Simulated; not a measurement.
# A vibronic line shape, S = 36.5

A model of a colour centre with displaced harmonic modes; the modes are chosen for illustration and stand for no material. The left panel shows two vibrations and how strongly an electronic transition excites each, the right one the spectrum that follows at 200 K. The transition without any vibration lies at 5.786 eV (dashed).

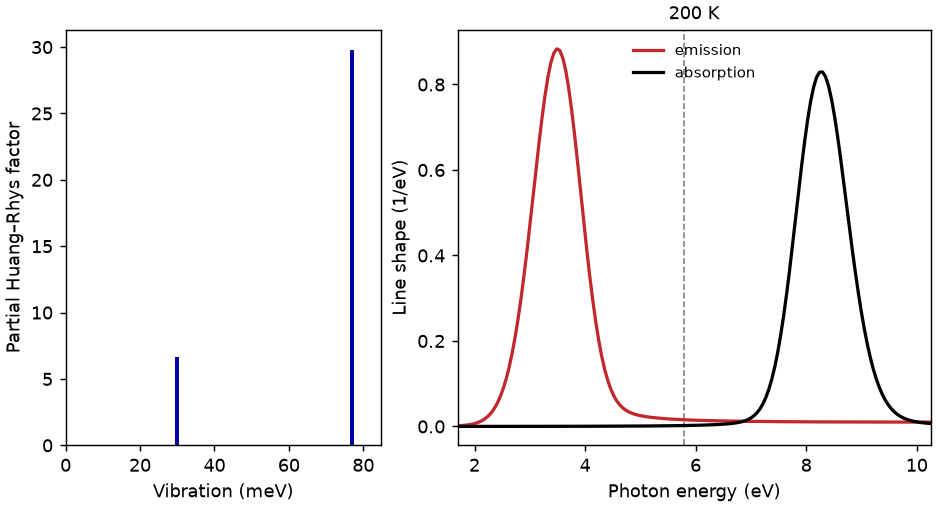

The Huang–Rhys factors add up to 36.48, the mean number of quanta that the transition leaves behind at low temperature. The mode at 77.0 meV carries the largest part of the relaxation energy, which is 2.49 eV in all. At absolute zero the zero-phonon line has a share exp(−36.48) = 1.4 × 10⁻¹⁶ of the line shape, before the factor of the photon energy that emission and absorption add, so the spectrum is all sideband. Emission peaks at 3.490 eV and absorption at 8.296 eV, on either side of the zero-phonon line.

Unless a measurement is named, the values are calculated.

The run (sum-sidebands (post-processing)) took 0.42 s on 1 thread of Arm Neoverse N1, shared host.
